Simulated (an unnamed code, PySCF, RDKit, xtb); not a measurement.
# Isomers of C4H6O4S, a sample narrowed down

Which of a sample of isomers of C4H6O4S is the most stable in the gas at 298.15 K, and what are its properties? The sample is small against all isomers, and the most stable one of this formula need not be in it.

Plan: many cheap relaxations first (GFN2-xTB), then density-functional screening, relaxation at PBE-D3(BJ)/def2-SVP, vibrations (at GFN2-xTB) and a final energy. The numbers are computed, not measured.

## (1) Candidates

Isomers were taken from a list of plausible structures; this is a sample, not all of them. That gives 14 candidates.

| label | SMILES | spin |
| --- | --- | --- |
| c061 | O=S1(=O)OCC=C1CO | singlet |
| c076 | O=C(O)[C@@H]1CCS1(=O)=O | singlet |
| c137 | C=COC(=O)C[SH](=O)=O | singlet |
| c331 | O=CO[C@@H]1CCS1(=O)=O | singlet |
| c369 | CS(=O)(=O)[C@@H]1CC(=O)O1 | singlet |
| c441 | O=C=CCOC[SH](=O)=O | singlet |
| c611 | C=C(C(=O)O)S(C)(=O)=O | singlet |
| c666 | C=COC(=C)S(=O)(=O)O | singlet |
| c735 | C=C(OC=O)S(C)(=O)=O | singlet |
| c819 | CS(=O)(=O)/C=C/C(=O)O | singlet |
| c829 | O=C(O)C1CS(=O)(=O)C1 | singlet |
| c845 | COS(=O)(=O)C(C)=C=O | singlet |
| c861 | C=CS(=O)(=O)CC(=O)O | singlet |
| c951 | C=CC(=O)CS(=O)(=O)O | singlet |

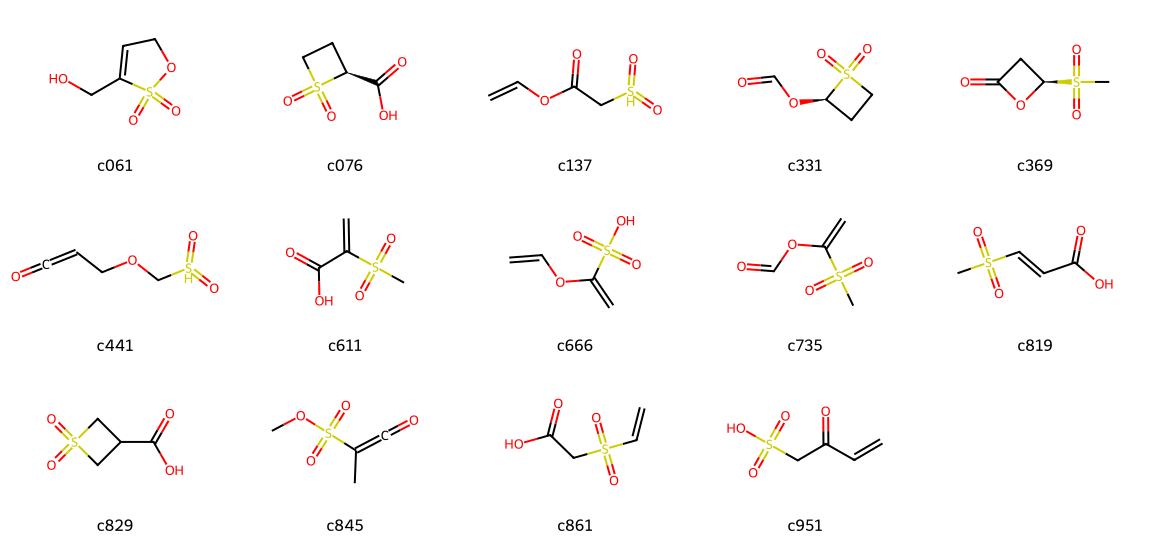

Structural formulas of the candidates.

Candidates are built by distance geometry, with a force field where one applies, in up to four conformers (letters a to d).

## (2) Search with GFN2-xTB

All 39 starts are relaxed the same way. One of them, c845a (taken from a list of plausible isomers, embedded by distance geometry and MMFF94), in full:

The input, start.xyz:

```xyz
15
c845a
C     -3.262993     0.847442    -1.132251
C      0.262006    -0.652097    -0.184145
C      1.000312    -1.894016    -0.548312
C      0.393743     0.030082     0.909050
O     -2.116743     0.196285    -0.510835
O     -1.009720    -0.937764    -2.425590
O     -0.297505     1.387436    -1.731404
O      0.602659     0.555553     1.991629
S     -0.766257     0.027348    -1.356704
H     -3.512737     0.281804    -2.043604
H     -2.971267     1.891523    -1.369562
H     -4.102028     0.815845    -0.442114
H      1.686310    -2.183949     0.270139
H      1.523666    -1.789857    -1.462847
H      0.264451    -2.731092    -0.629427
```

Command:

```sh
$ xtb start.xyz --gfn 2 --opt
```

What it wrote, shortened:

```text
* xtb version 6.7.1
[...]
          :  # basis functions                  48          :
[...]
          :  # electrons                        52          :
[...]
          :  Hamiltonian                  GFN2-xTB          :
[...]
          :  net charge                          0          :
          :  unpaired electrons                  0          :
[...]
   *** convergence criteria satisfied after 12 iterations ***
[...]
   *** GEOMETRY OPTIMIZATION CONVERGED AFTER 64 ITERATIONS ***
[...]
   *** convergence criteria satisfied after 3 iterations ***
[...]
         ::                     SUMMARY                     ::
         :::::::::::::::::::::::::::::::::::::::::::::::::::::
         :: total energy             -31.099924905501 Eh    ::
         :: gradient norm              0.000772370299 Eh/a0 ::
         :: HOMO-LUMO gap              3.254026084948 eV    ::
         ::.................................................::
         :: SCC energy               -31.406614839563 Eh    ::
         :: -> isotropic ES            0.074907359967 Eh    ::
         :: -> anisotropic ES         -0.010217362384 Eh    ::
         :: -> anisotropic XC          0.003619306140 Eh    ::
         :: -> dispersion             -0.012737374891 Eh    ::
         :: repulsion energy           0.306689934061 Eh    ::
         :: add. restraining           0.000000000000 Eh    ::
         :: total charge               0.000000000000 e     ::
         :::::::::::::::::::::::::::::::::::::::::::::::::::::
[...]
        26        2.0000           -0.4159991             -11.3199 (HOMO)
        27                         -0.2964159              -8.0659 (LUMO)
[...]
          | TOTAL ENERGY              -31.099924905501 Eh   |
          | GRADIENT NORM               0.000772370299 Eh/α |
          | HOMO-LUMO GAP               3.254026084948 eV   |
           -------------------------------------------------
[...]
```

## (3) The minima found

39 of the 39 relaxations converged; 3 ended on a minimum already found. 36 distinct structures remain, the lowest 22 here:

```csv
label,start,SMILES after,spin,energy (kcal/mol)
c076c,drawn,O=C(O)[C@@H]1CCS1(=O)=O,singlet,0.0
c076b,drawn,O=C(O)[C@@H]1CCS1(=O)=O,singlet,1.6
c829b,drawn,O=C(O)C1CS(=O)(=O)C1,singlet,3.9
c829a,drawn,O=C(O)C1CS(=O)(=O)C1,singlet,3.9
c829c,drawn,O=C(O)C1CS(=O)(=O)C1,singlet,4.3
c061b,drawn,O=S1(=O)OCC=C1CO,singlet,6.7
c061a,drawn,O=S1(=O)OCC=C1CO,singlet,7.8
c845a,drawn,COS(=O)(=O)C(C)=C=O,singlet,10.7
c331b,drawn,O=CO[C@@H]1CCS1(=O)=O,singlet,10.9
c331a,drawn,O=CO[C@@H]1CCS1(=O)=O,singlet,11.1
c951b,drawn,C=CC(=O)CS(=O)(=O)O,singlet,14.9
c369a,drawn,CS(=O)(=O)[C@@H]1CC(=O)O1,singlet,15.6
c951a,drawn,C=CC(=O)CS(=O)(=O)O,singlet,15.8
c951c,drawn,C=CC(=O)CS(=O)(=O)O,singlet,17.6
c951d,drawn,C=CC(=O)CS(=O)(=O)O,singlet,17.9
c369c,drawn,CS(=O)(=O)[C@@H]1CC(=O)O1,singlet,19.5
c611a,drawn,C=C(C(=O)O)S(C)(=O)=O,singlet,22.1
c861a,drawn,C=CS(=O)(=O)CC(=O)O,singlet,23.1
c861d,drawn,C=CS(=O)(=O)CC(=O)O,singlet,24.6
c819a,drawn,CS(=O)(=O)/C=C/C(=O)O,singlet,25.0
c861c,drawn,C=CS(=O)(=O)CC(=O)O,singlet,26.0
c819b,drawn,CS(=O)(=O)/C=C/C(=O)O,singlet,26.0
```

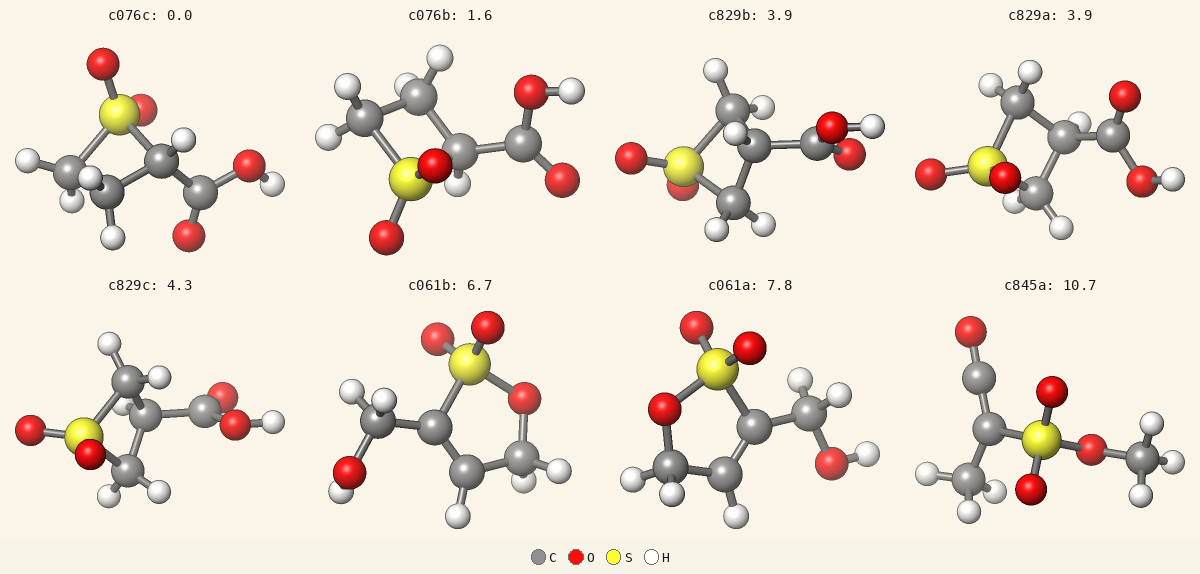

The 8 lowest minima that did not fall apart, with their GFN2-xTB energies in kcal/mol.

## (4) Single points on the low minima

A choice of the minima (the low ones first, few conformers of a pattern, up to a cap) and the lowest that fell apart get a single point at r2SCAN-D4/def2-SVP on the tight-binding geometry, and one at HF/STO-3G for comparison. The lowest singlets are also tried as triplets at the same geometry (label ending in t). Within 30 kcal/mol but not screened, among others: c829c, c951c, c951d, c819a, c861c, c819b, c666d, c735a, c666a, c666c and 1 more. The first, c076c:

The input, input.yaml:

```yaml
crystal:
  periodic: [false, false, false]
  atoms:
    - {symbol: C, position_ang: [-1.261795, 0.033969, -2.462131]}
    - {symbol: C, position_ang: [-0.064158, -0.031789, -1.574269]}
    - {symbol: C, position_ang: [0.049384, -1.320508, -0.760777]}
    - {symbol: C, position_ang: [-0.758731, -0.920899, 0.475441]}
    - {symbol: O, position_ang: [-2.164926, -0.758941, -2.456331]}
    - {symbol: O, position_ang: [-1.235985, 1.119000, -3.235746]}
    - {symbol: O, position_ang: [0.564528, 1.451277, 0.629856]}
    - {symbol: O, position_ang: [-1.775252, 1.580186, -0.098848]}
    - {symbol: S, position_ang: [-0.560528, 0.831213, -0.001156]}
    - {symbol: H, position_ang: [-2.068356, 1.211229, -3.726665]}
    - {symbol: H, position_ang: [0.830285, 0.352970, -2.052100]}
    - {symbol: H, position_ang: [-0.374311, -2.177776, -1.284976]}
    - {symbol: H, position_ang: [1.087635, -1.522619, -0.505113]}
    - {symbol: H, position_ang: [-0.342149, -1.201777, 1.435126]}
    - {symbol: H, position_ang: [-1.807519, -1.185569, 0.403693]}
basis:
  gaussian: {orbitals: def2-SVP}
hamiltonian: {xc: {name: r2SCAN}, dispersion: d4}
scf: {lower_state_search: off}
```

Command:

```sh
$ dft run input.yaml --threads 4 --pin off --max-ram 7830MiB --events-out events.jsonl --progress --plain --runs-dir runs
```

What it wrote, shortened:

```text
Warning: RAYON_NUM_THREADS=4 ignored (pool sized by the plan → 4); use --threads N
Functional definition: r2SCAN
  name "r2SCAN"
[...]
1757 factors; their error is unknown
[...]
mean field -23247.48911751 eV, -854.3294673543 hartree, gradient 5.9e-6 eV, S^2 0.000000; 0 other end points of the search recorded, 0 dependent functions left out
reference -23247.48912641 eV, -854.3294676815 hartree; 39, 39 occupied and 121, 121 virtual orbitals, 1757 factors
Total energy: -23247.60915495 eV, -854.3338786489 hartree
Checks for a lower state left out: stability, starts, cluster_reference, orbital_swaps, neighbouring_geometries, increment
```

Run time: 1.1 s. Hardware: 4 threads of AMD EPYC 9R45 (Zen 5), shared host; peak memory 0.25 GiB.

Relative energies in kcal/mol, each column from its lowest structure that stays in one piece:

| label | SMILES | spin | GFN2-xTB | HF/STO-3G | r2SCAN-D4/def2-SVP |
| --- | --- | --- | --- | --- | --- |
| c076c | O=C(O)[C@@H]1CCS1(=O)=O | singlet | 0.0 | 0.7 | 0.0 |
| c829a | O=C(O)C1CS(=O)(=O)C1 | singlet | 3.9 | 1.8 | 2.1 |
| c076b | O=C(O)[C@@H]1CCS1(=O)=O | singlet | 1.6 | 0.0 | 2.3 |
| c829b | O=C(O)C1CS(=O)(=O)C1 | singlet | 3.9 | 0.8 | 2.4 |
| c611a | C=C(C(=O)O)S(C)(=O)=O | singlet | 22.1 | 31.4 | 8.0 |
| c861a | C=CS(=O)(=O)CC(=O)O | singlet | 23.1 | 38.3 | 11.8 |
| c369a | CS(=O)(=O)[C@@H]1CC(=O)O1 | singlet | 15.6 | 4.0 | 12.2 |
| c861d | C=CS(=O)(=O)CC(=O)O | singlet | 24.6 | 36.1 | 12.9 |
| c369c | CS(=O)(=O)[C@@H]1CC(=O)O1 | singlet | 19.5 | 8.5 | 16.5 |
| c331a | O=CO[C@@H]1CCS1(=O)=O | singlet | 11.1 | 2.9 | 16.8 |
| c331b | O=CO[C@@H]1CCS1(=O)=O | singlet | 10.9 | 3.9 | 17.2 |
| c951b | C=CC(=O)CS(=O)(=O)O | singlet | 14.9 | 62.5 | 21.1 |
| c951a | C=CC(=O)CS(=O)(=O)O | singlet | 15.8 | 63.8 | 21.3 |
| c061b | O=S1(=O)OCC=C1CO | singlet | 6.7 | 28.0 | 29.9 |
| c845a | COS(=O)(=O)C(C)=C=O | singlet | 10.7 | 47.5 | 30.1 |
| c061a | O=S1(=O)OCC=C1CO | singlet | 7.8 | 27.5 | 30.2 |
| c076ct | O=C(O)[C@@H]1CCS1(=O)=O | triplet | – | – | 113.9 |
| c829at | O=C(O)C1CS(=O)(=O)C1 | triplet | – | – | 122.4 |

Measured from c076c, GFN2-xTB misplaces c061b by 23 kcal/mol against r2SCAN-D4/def2-SVP, so minima dropped on its energies alone could hide the lowest isomer.

## (5) Refinement at PBE-D3(BJ)/def2-SVP

6 candidates are relaxed at PBE-D3(BJ)/def2-SVP (chosen among the lowest in one piece, one conformer a pattern). The first, c076c:

input.yaml, as its differences from that of step 4:

```diff
@@ -20,3 +20,5 @@
   gaussian: {orbitals: def2-SVP}
-hamiltonian: {xc: {name: r2SCAN}, dispersion: d4}
+magnetization: {spin_polarized: false, initial_magnetization: 0}
+hamiltonian: {xc: pbe, dispersion: d3bj}
 scf: {lower_state_search: off}
+relax: {f_tol: 0.006}
```

Command:

```sh
$ dft run input.yaml --threads 4 --pin off --max-ram 7830MiB --events-out events.jsonl --progress --plain --runs-dir runs
```

What it wrote, shortened:

```text
Warning: RAYON_NUM_THREADS=4 ignored (pool sized by the plan → 4); use --threads N
[...]
Functional definition: PBE
  name "PBE"
[...]
1757 factors; their error is unknown
[...]
mean field -23236.35487021 eV, -853.9202913132 hartree, gradient 2.5e-6 eV, S^2 0.000000; 0 other end points of the search recorded, 0 dependent functions left out
[...]
reference -23236.35490277 eV, -853.9202925098 hartree; 39, 39 occupied and 121, 121 virtual orbitals, 1757 factors
[...]
Atom 11 at    -0.510692    -2.170934    -1.296723 Å, force    -0.000148     0.001239     0.000573 eV/Å
Atom 12 at     1.061616    -1.622292    -0.589444 Å, force    -0.000988     0.000923     0.000154 eV/Å
Atom 13 at    -0.212964    -1.135709     1.492371 Å, force    -0.000307     0.000522    -0.002078 eV/Å
Atom 14 at    -1.786772    -1.198224     0.564242 Å, force     0.002432     0.001422    -0.000053 eV/Å
Dipole moment:     0.183100    -0.533978    -0.272883 e Å
Checks for a lower state left out: stability, starts, cluster_reference, orbital_swaps, neighbouring_geometries, increment
```

Run time: 12 s. Hardware: 4 threads of AMD EPYC 9R45 (Zen 5), shared host; peak memory 0.25 GiB.

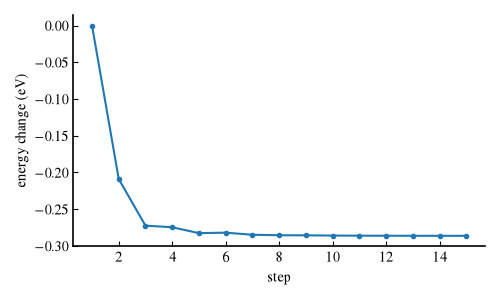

Energy along the run, all evaluated steps.

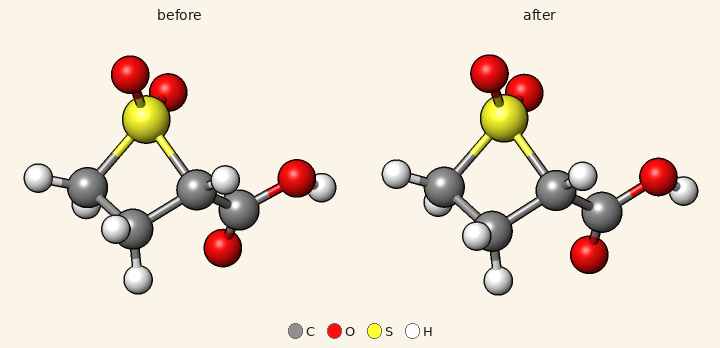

Before and after, at one scale.

After the run. Bond lengths: C1–C2 1.508 Å, C2–C3 1.542 Å, C3–C4 1.549 Å, C1–O5 1.217 Å, C1–O6 1.349 Å, C2–S9 1.903 Å, C4–S9 1.851 Å, O7–S9 1.478 Å, O8–S9 1.477 Å, O6–H10 0.982 Å, C2–H11 1.105 Å, C3–H12 1.106 Å, C3–H13 1.105 Å, C4–H14 1.106 Å, C4–H15 1.106 Å. Some angles: C1–C2–C3 114.9°, C1–C2–S9 109.3°, C3–C2–S9 88.6°, C2–C1–O5 124.7°, C2–C1–O6 111.1°, O5–C1–O6 124.2°, C2–C3–C4 99.9°, C3–C4–S9 90.3°, C2–S9–C4 78.1°, C2–S9–O7 109.5°.

## (6) Ranking at PBE-D3(BJ)/def2-SVP

| label | spin | r2SCAN-D4/def2-SVP (kcal/mol) | PBE-D3(BJ)/def2-SVP, relaxed (kcal/mol) | time |
| --- | --- | --- | --- | --- |
| c076c | singlet | 0.0 | 0.0 | 12 s |
| c829a | singlet | 2.1 | 2.6 | 11 s |
| c611a | singlet | 8.0 | 9.4 | 9.9 s |
| c369a | singlet | 12.2 | 11.9 | 9.3 s |
| c861a | singlet | 11.8 | 12.5 | 13 s |
| c331a | singlet | 16.8 | 15.6 | 27 s |

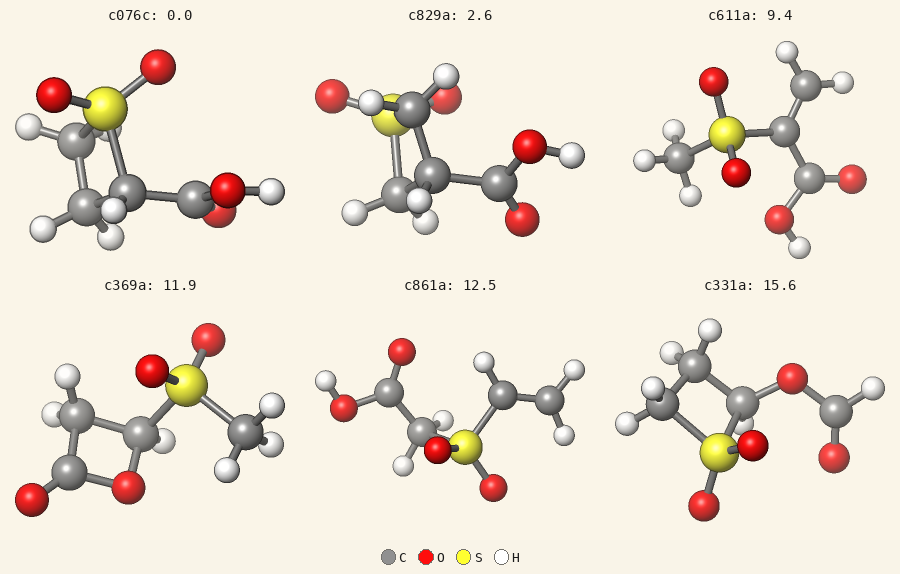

The relaxed structures, with energies at PBE-D3(BJ)/def2-SVP in kcal/mol.

## (7) Harmonic analysis of the finalists

The lowest few in one piece go on as finalists (c861a, c331a drop out). In this search the thermal terms come from GFN2-xTB at its own nearest minimum. The first, c076c:

The input, start.xyz:

```xyz
15
c076c
C     -1.247330     0.034580    -2.542264
C     -0.096141    -0.030435    -1.570853
C      0.007731    -1.345771    -0.773657
C     -0.715128    -0.925878     0.530022
O     -2.117811    -0.810313    -2.641861
O     -1.213419     1.175907    -3.260358
O      0.614486     1.478839     0.643823
O     -1.879372     1.558116    -0.033038
S     -0.582348     0.854561     0.042577
H     -2.033615     1.182323    -3.800597
H      0.829880     0.415197    -1.978236
H     -0.510692    -2.170934    -1.296723
H      1.061616    -1.622292    -0.589444
H     -0.212964    -1.135709     1.492371
H     -1.786772    -1.198224     0.564242
```

Command:

```sh
$ xtb start.xyz --gfn 2 --ohess tight
```

What it wrote, shortened:

```text
[...]
         ::                     SUMMARY                     ::
         :::::::::::::::::::::::::::::::::::::::::::::::::::::
         :: total energy             -31.116966151348 Eh    ::
         :: gradient norm              0.000134025141 Eh/a0 ::
         :: HOMO-LUMO gap              4.517191502366 eV    ::
         ::.................................................::
         :: SCC energy               -31.374952527353 Eh    ::
         :: -> isotropic ES            0.098148294486 Eh    ::
         :: -> anisotropic ES         -0.003239345005 Eh    ::
         :: -> anisotropic XC          0.000293325709 Eh    ::
         :: -> dispersion             -0.013135750291 Eh    ::
         :: repulsion energy           0.257986376005 Eh    ::
         :: add. restraining           0.000000000000 Eh    ::
         :: total charge               0.000000000000 e     ::
         :::::::::::::::::::::::::::::::::::::::::::::::::::::
[...]
          | TOTAL ENERGY              -31.116966151349 Eh   |
          | TOTAL ENTHALPY            -31.003210744501 Eh   |
          | TOTAL FREE ENERGY         -31.047559216321 Eh   |
          | GRADIENT NORM               0.000134150458 Eh/α |
[...]
```

## (8) Thermal terms of the finalists

As xtb prints them, at 298.15 K, with its own treatment of low modes:

```
label                     SMILES     spin  lowest mode (cm⁻¹)  zero-point (kcal/mol)  G − E (kcal/mol)
c076c    O=C(O)[C@@H]1CCS1(=O)=O  singlet                  54                   65.2              43.6
c829a       O=C(O)C1CS(=O)(=O)C1  singlet                  31                   65.1              43.7
c611a      C=C(C(=O)O)S(C)(=O)=O  singlet                  41                   63.0              40.6
c369a  CS(=O)(=O)[C@@H]1CC(=O)O1  singlet                  37                   64.0              42.1
```

## (9) Last filter: a higher level

Single points at CCSD(T)/def2-SVP + MP2/def2-TZVPP - MP2/def2-SVP on the refined geometries decide the order.

c076c, CCSD(T)/def2-SVP:

The input, input.yaml:

```yaml
crystal:
  periodic: [false, false, false]
  atoms:
    - {symbol: C, position_ang: [-1.247330, 0.034580, -2.542264]}
    - {symbol: C, position_ang: [-0.096141, -0.030435, -1.570853]}
    - {symbol: C, position_ang: [0.007731, -1.345771, -0.773657]}
    - {symbol: C, position_ang: [-0.715128, -0.925878, 0.530022]}
    - {symbol: O, position_ang: [-2.117811, -0.810313, -2.641861]}
    - {symbol: O, position_ang: [-1.213419, 1.175907, -3.260358]}
    - {symbol: O, position_ang: [0.614486, 1.478839, 0.643823]}
    - {symbol: O, position_ang: [-1.879372, 1.558116, -0.033038]}
    - {symbol: S, position_ang: [-0.582348, 0.854561, 0.042577]}
    - {symbol: H, position_ang: [-2.033615, 1.182323, -3.800597]}
    - {symbol: H, position_ang: [0.829880, 0.415197, -1.978236]}
    - {symbol: H, position_ang: [-0.510692, -2.170934, -1.296723]}
    - {symbol: H, position_ang: [1.061616, -1.622292, -0.589444]}
    - {symbol: H, position_ang: [-0.212964, -1.135709, 1.492371]}
    - {symbol: H, position_ang: [-1.786772, -1.198224, 0.564242]}
basis:
  gaussian:
    orbitals: def2-SVP
correlation:
  method: ccsd_t
  frozen_orbitals: {C: 1, O: 1, H: 0, S: 5}
```

Command:

```sh
$ dft run input.yaml --threads 4 --pin off --max-ram 7830MiB --events-out events.jsonl --progress --plain --runs-dir runs
```

What it wrote, shortened:

```text
Warning: RAYON_NUM_THREADS=4 ignored (pool sized by the plan → 4); use --threads N
Functional definition: HF
  name "HF"
[...]
1567 factors; integrals over basis functions are off by at most 1.2e-3 eV
[...]
mean field -23166.61117219 eV, -851.3572576848 hartree, gradient 3.0e-6 eV, S^2 0.000000; 0 other end points of the search recorded, 0 dependent functions left out
13 core orbitals not correlated: weight in the atoms' cores, before any rotation towards them, 1.000 or more for the frozen orbitals, at most 0.000 for the correlated occupied ones
reference -23166.61117219 eV, -851.3572576848 hartree; 26, 26 occupied and 121, 121 virtual orbitals, 1567 factors
second order -38.84121312 eV of doubles, -0.00000000 eV of singles
cycle   1  -38.37198624 eV  change    4.7e-1 eV  update   1.9e-1
[...]
cycle  11  -39.82266698 eV  change    6.4e-5 eV  update   1.5e-5
perturbative correction -1.43468900 eV, -0.0527238485 hartree
Total energy: -23207.86852817 eV, -852.8734375520 hartree
```

Wall time 28 s (4 threads of AMD EPYC 9R45 (Zen 5), shared host); peak memory 1.8 GiB.

[end of part 1 of 2]
